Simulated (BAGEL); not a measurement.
# One shape, several levels: CH3BF2O (methoxydifluoroborane)

Wanted: a comparison of 4 runs (B3LYP/6-31G*, B3LYP/cc-pVDZ, PBE0/cc-pVDZ, RI-MP2/cc-pVDZ) of CH3BF2O (methoxydifluoroborane). 

The results are computed with BAGEL 1.2.2.

1 further run of the same task is left out (set aside as unsound or not needed).

### 1 The molecule

CH3BF2O: 8 atoms, total charge 0, spin state singlet. As SMILES, `COB(F)F`. The shape is that of a PBE0-D4/def2-TZVP optimisation.

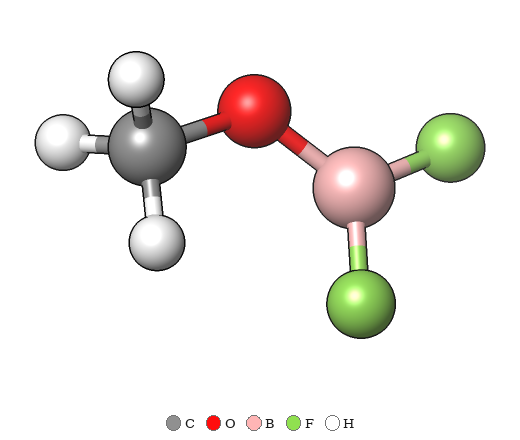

The structure, seen from a chosen angle (carbon grey, oxygen red, boron pink, fluorine green, hydrogen white).

### 2 The energy at B3LYP/6-31G(d) (density fitting with qzvpp-jkfit, spherical functions) (run 1)

Contents of job.json:

```json
{ "bagel": [

{
  "title": "molecule",
  "basis": "6-31gs.json",
  "df_basis": "qzvpp-jkfit",
  "angstrom": true,
  "geometry": [
    { "atom": "C", "xyz": [   -0.803100,   -0.094400,    0.714000 ] },
    { "atom": "O", "xyz": [   -0.293000,   -0.345500,   -0.583700 ] },
    { "atom": "B", "xyz": [    0.930000,    0.038400,   -0.966200 ] },
    { "atom": "F", "xyz": [    1.335400,   -0.232500,   -2.193400 ] },
    { "atom": "F", "xyz": [    1.768700,    0.686400,   -0.165400 ] },
    { "atom": "H", "xyz": [   -1.712800,    0.500500,    0.621100 ] },
    { "atom": "H", "xyz": [   -1.050300,   -1.048800,    1.181000 ] },
    { "atom": "H", "xyz": [   -0.082800,    0.438800,    1.336900 ] }
  ]
},
{ "title": "ks", "xc_func": "b3lyp" },
{ "title": "print", "file": "orbitals.molden", "orbitals": true }

]}
```

The basis set 6-31G* is read from a file made from the Basis Set Exchange's data (not shown).

The run is started by

```sh
BAGEL_NUM_THREADS=1 BAGEL job.json > job.out
```

Output:

```text
* using 1 threads per process

  ===============================================================
  ===============================================================

  *** Geometry ***

  { "atom" : "C", "xyz" : [     -1.517639,     -0.178390,      1.349264 ] },
  { "atom" : "O", "xyz" : [     -0.553690,     -0.652900,     -1.103033 ] },
  { "atom" : "B", "xyz" : [      1.757445,      0.072565,     -1.825853 ] },
  { "atom" : "F", "xyz" : [      2.523540,     -0.439361,     -4.144925 ] },
  { "atom" : "F", "xyz" : [      3.342359,      1.297108,     -0.312561 ] },
  { "atom" : "H", "xyz" : [     -3.236723,      0.945808,      1.173709 ] },
  { "atom" : "H", "xyz" : [     -1.984779,     -1.981945,      2.231767 ] },
  { "atom" : "H", "xyz" : [     -0.156469,      0.829212,      2.526375 ] },

  Number of auxiliary basis functions:      435

  Since a DF basis is specified, we compute 2- and 3-index integrals:
    o Being stored without compression. Storage requirement is 0.020 GB

  Number of basis functions:       76
  Number of electrons      :       40

    * METHOD: MOLECULE                             0.15

  *** Kohn-Sham DFT ***

    * Removing 14713 points whose weight is below 1.00e-10
    * Grid points: 104535

  === Nuclear Repulsion ===
   172.7464746966

       - DIIS with orbital gradients will be used.

  === KS iteration (b3lyp / 6-31gs.json) ===
      0       -300.99832891          0.13588421           0.26
      1       -200.36952997          0.21625338           0.24
      2       -230.42565805          0.21097895           0.24
      3       -319.23416271          0.13048407           0.24
      4       -338.00980651          0.07198014           0.24
      5       -339.40738189          0.03342697           0.24
      6       -339.68459703          0.01989514           0.23
      7       -339.78389085          0.01073615           0.24
      8       -339.81852240          0.00549478           0.24
      9       -339.82538789          0.00330210           0.24
     10       -339.82911669          0.00028648           0.24
     11       -339.82914103          0.00003946           0.24
     12       -339.82914130          0.00003068           0.23
     13       -339.82914163          0.00000439           0.23
     14       -339.82914163          0.00000298           0.24
     15       -339.82914163          0.00000155           0.23
     16       -339.82914163          0.00000020           0.24
     17       -339.82914163          0.00000005           0.24
     18       -339.82914163          0.00000002           0.24
     19       -339.82914163          0.00000000           0.24
    * SCF iteration converged.

    * Permanent dipole moment:
           (    0.474241,    -0.063589,    -0.736386) a.u.

    * METHOD: KS                                   5.16

    * METHOD: PRINT                                0.01

  ===============================================================
```

Wall time 5.7 s (1 thread of Arm Neoverse V2, shared host); peak memory 0.38 GiB.

### 3 The energy at B3LYP/cc-pVDZ (density fitting with qzvpp-jkfit) (run 2)

Contents of calc.json:

```json
{ "bagel": [

{
  "title": "molecule",
  "basis": "cc-pvdz.json",
  "df_basis": "qzvpp-jkfit",
  "angstrom": true,
  "geometry": [
    { "atom": "C", "xyz": [      -0.803100,      -0.094400,       0.714000 ] },
    { "atom": "O", "xyz": [      -0.293000,      -0.345500,      -0.583700 ] },
    { "atom": "B", "xyz": [       0.930000,       0.038400,      -0.966200 ] },
    { "atom": "F", "xyz": [       1.335400,      -0.232500,      -2.193400 ] },
    { "atom": "F", "xyz": [       1.768700,       0.686400,      -0.165400 ] },
    { "atom": "H", "xyz": [      -1.712800,       0.500500,       0.621100 ] },
    { "atom": "H", "xyz": [      -1.050300,      -1.048800,       1.181000 ] },
    { "atom": "H", "xyz": [      -0.082800,       0.438800,       1.336900 ] }
  ]
},

{
  "title": "ks",
  "xc_func": "b3lyp"
},

{
  "title": "print",
  "file": "orbitals.molden",
  "orbitals": true
}

]}
```

The basis set cc-pVDZ is read from a file made from the Basis Set Exchange's data (not shown).

The run is started by

```sh
BAGEL_NUM_THREADS=1 BAGEL calc.json > calc.out
```

Output:

```text
* using 1 threads per process

  ===============================================================
  ===============================================================

  *** Geometry ***

  { "atom" : "C", "xyz" : [     -1.517639,     -0.178390,      1.349264 ] },
  { "atom" : "O", "xyz" : [     -0.553690,     -0.652900,     -1.103033 ] },
  { "atom" : "B", "xyz" : [      1.757445,      0.072565,     -1.825853 ] },
  { "atom" : "F", "xyz" : [      2.523540,     -0.439361,     -4.144925 ] },
  { "atom" : "F", "xyz" : [      3.342359,      1.297108,     -0.312561 ] },
  { "atom" : "H", "xyz" : [     -3.236723,      0.945808,      1.173709 ] },
  { "atom" : "H", "xyz" : [     -1.984779,     -1.981945,      2.231767 ] },
  { "atom" : "H", "xyz" : [     -0.156469,      0.829212,      2.526375 ] },

  Number of auxiliary basis functions:      435

  Since a DF basis is specified, we compute 2- and 3-index integrals:
    o Being stored without compression. Storage requirement is 0.025 GB

  Number of basis functions:       85
  Number of electrons      :       40

    * METHOD: MOLECULE                             0.17

  *** Kohn-Sham DFT ***

    * Removing 14713 points whose weight is below 1.00e-10
    * Grid points: 104535

  === Nuclear Repulsion ===
   172.7464746966

       - DIIS with orbital gradients will be used.

  === KS iteration (b3lyp / cc-pvdz.json) ===
      0       -300.76133664          0.10920997           0.30
      1       -203.79447318          0.18524046           0.29
      2       -237.27854943          0.20890913           0.29
      3       -317.56681611          0.09516016           0.29
      4       -333.34758104          0.09549616           0.28
      5       -325.96822429          0.12924347           0.27
[... 15 lines of this table left out ...]
     21       -339.85007746          0.00000001           0.26
     22       -339.85007746          0.00000000           0.26
    * SCF iteration converged.

    * Permanent dipole moment:
           (    0.517465,    -0.046967,    -0.741471) a.u.

    * METHOD: KS                                   6.75

    * METHOD: PRINT                                0.01

  ===============================================================
```

Run time: 7.2 s. Hardware: 1 thread of Arm Neoverse V2, shared host; peak memory 0.41 GiB.

Run 3 isn't shown in full; the table further down has it.

### 4 The energy at RI-MP2/cc-pVDZ (density fitting with qzvpp-jkfit) (run 4)

Contents of input.json:

```json
{ "bagel": [

{
  "title": "molecule",
  "basis": "cc-pvdz.json",
  "df_basis": "qzvpp-jkfit",
  "angstrom": true,
  "geometry": [
    { "atom": "C", "xyz": [   -0.803100,   -0.094400,    0.714000 ] },
    { "atom": "O", "xyz": [   -0.293000,   -0.345500,   -0.583700 ] },
    { "atom": "B", "xyz": [    0.930000,    0.038400,   -0.966200 ] },
    { "atom": "F", "xyz": [    1.335400,   -0.232500,   -2.193400 ] },
    { "atom": "F", "xyz": [    1.768700,    0.686400,   -0.165400 ] },
    { "atom": "H", "xyz": [   -1.712800,    0.500500,    0.621100 ] },
    { "atom": "H", "xyz": [   -1.050300,   -1.048800,    1.181000 ] },
    { "atom": "H", "xyz": [   -0.082800,    0.438800,    1.336900 ] }
  ]
},
{
  "title": "hf",
  "charge": 0
},
{
  "title": "mp2",
  "charge": 0,
  "ncore": 5
}

]}
```

The basis set cc-pVDZ is read from a file made from the Basis Set Exchange's data (not shown).

The run is started by

```sh
BAGEL_NUM_THREADS=1 BAGEL input.json > input.out
```

Output:

```text
* using 1 threads per process

  ===============================================================
  ===============================================================

  *** Geometry ***

  { "atom" : "C", "xyz" : [     -1.517639,     -0.178390,      1.349264 ] },
  { "atom" : "O", "xyz" : [     -0.553690,     -0.652900,     -1.103033 ] },
  { "atom" : "B", "xyz" : [      1.757445,      0.072565,     -1.825853 ] },
  { "atom" : "F", "xyz" : [      2.523540,     -0.439361,     -4.144925 ] },
  { "atom" : "F", "xyz" : [      3.342359,      1.297108,     -0.312561 ] },
  { "atom" : "H", "xyz" : [     -3.236723,      0.945808,      1.173709 ] },
  { "atom" : "H", "xyz" : [     -1.984779,     -1.981945,      2.231767 ] },
  { "atom" : "H", "xyz" : [     -0.156469,      0.829212,      2.526375 ] },

  Number of auxiliary basis functions:      435

  Since a DF basis is specified, we compute 2- and 3-index integrals:
    o Being stored without compression. Storage requirement is 0.025 GB

  Number of basis functions:       85
  Number of electrons      :       40

    * METHOD: MOLECULE                             0.16

  *** RHF ***

  === Nuclear Repulsion ===
   172.7464746966

      * DIIS with orbital gradients will be used.

  === RHF iteration (cc-pvdz.json) ===
      0       -337.98795188          0.01595094           0.04
      1       -338.15983461          0.01012392           0.04
      2       -338.22758803          0.00111153           0.04
      3       -338.22856266          0.00024822           0.04
      4       -338.22859869          0.00007853           0.04
      5       -338.22860349          0.00002139           0.04
      6       -338.22860395          0.00000837           0.04
      7       -338.22860404          0.00000201           0.04
      8       -338.22860404          0.00000058           0.04
      9       -338.22860405          0.00000018           0.04
     10       -338.22860405          0.00000007           0.04
     11       -338.22860405          0.00000003           0.04
     12       -338.22860405          0.00000001           0.04
    * SCF iteration converged.

    * Permanent dipole moment:
           (    0.560659,    -0.064870,    -0.842025) a.u.

    * METHOD: HF                                   0.66

  *** RHF ***

  === Nuclear Repulsion ===
   172.7464746966

      * DIIS with orbital gradients will be used.

  === RHF iteration (cc-pvdz.json) ===
      0       -338.22860405          0.00000000           0.04
    * SCF iteration converged.

    * Permanent dipole moment:
           (    0.560659,    -0.064870,    -0.842025) a.u.

  === DF-MP2 calculation ===

    * freezing 5 orbitals
    * 3-index integral transformation done
    * assembly done

      MP2 correlation energy:   -0.7744171941      0.04

      MP2 total energy:       -339.0030212394

    * METHOD: MP2                                  0.13

  ===============================================================
```

Wall time 1.1 s (1 thread of Arm Neoverse V2, shared host); peak memory 0.1 GiB.

### 5 All runs side by side

| run | level | frozen core orbitals | energy (Eh) | dipole moment (D) | HOMO energy (eV) | LUMO energy (eV) | wall time |
| --- | --- | --- | --- | --- | --- | --- | --- |
| 1 | B3LYP/6-31G* (density fitting with qzvpp-jkfit, spherical functions) | – | -339.829142 | 2.23 | -8.79 | 1.88 | 5.7 s |
| 2 | B3LYP/cc-pVDZ (density fitting with qzvpp-jkfit) | – | -339.850077 | 2.30 | -8.90 | 1.53 | 7.2 s |
| 3 | PBE0/cc-pVDZ (density fitting with qzvpp-jkfit) | – | -339.495693 | 2.33 | -9.20 | 1.82 | 6 s |
| 4 | RI-MP2/cc-pVDZ (density fitting with qzvpp-jkfit) | 5 | -339.003021 | – | – | – | 1.1 s |

### 6 Results

| quantity | value |
| --- | --- |
| run 4: total energy | -339.00302 Eh |
| run 4: correlation energy (5 core orbitals frozen) | -774.4 mEh |

What this shows: Over runs 1, 2, 3 the dipole moment (its size) runs from 2.23 D (B3LYP/6-31G*) to 2.33 D (PBE0/cc-pVDZ). The two ends differ in method and basis. Over runs 1, 2, 3 the HOMO–LUMO gap runs from 10.43 eV (B3LYP/cc-pVDZ) to 11.02 eV (PBE0/cc-pVDZ). Totals of different functionals can't be ranked against each other. All runs together took 20 s, the longest 7.2 s.
